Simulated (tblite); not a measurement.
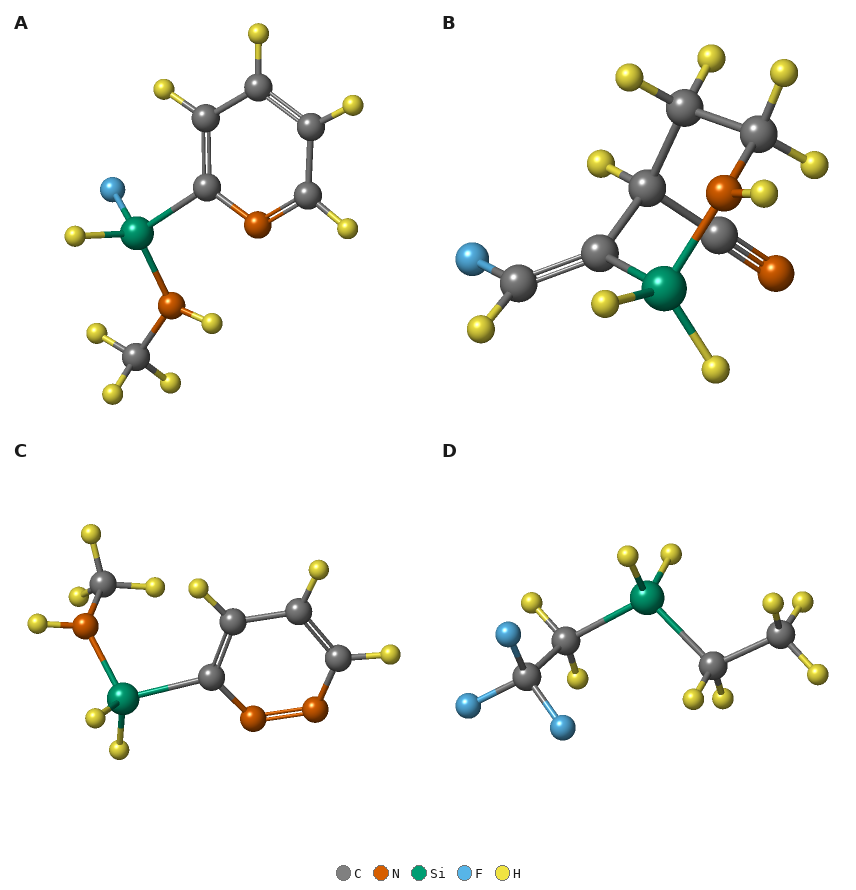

(Drawn from a calculation with tblite.)

```xyz
19
charge 0, multiplicity 1
C    -3.4454   -0.9494   -0.1054
N    -2.0220   -0.7396    0.0175
Si   -1.2469    0.7755   -0.0067
F    -1.4945    1.4276   -1.4693
C     0.5891    0.4137    0.2080
C     1.5738    1.3010   -0.2147
C     2.9070    0.9870   -0.0145
C     3.2194   -0.2088    0.6117
C     2.1725   -1.0310    1.0009
N     0.9011   -0.7338    0.8099
H    -3.9575   -0.9091    0.8619
H    -3.8596   -0.1738   -0.7450
H    -3.6438   -1.9203   -0.5625
H    -1.5547   -1.4812    0.5182
H    -1.7281    1.8448    0.8669
H     1.2870    2.2211   -0.7005
H     3.6885    1.6601   -0.3386
H     4.2438   -0.4960    0.7931
H     2.3605   -1.9784    1.4919
```

Which panel shows the molecule in this file?

Answer. A. The file holds C6H9FN2Si, `CN[Si@H](F)c1ccccn1`.

Run times: 4 timed runs behind this (inputs of 17 to 19 atoms) needed 0.99 to 1.5 s of wall time each, on one thread of Arm Neoverse N1. The hosts were shared with other jobs.
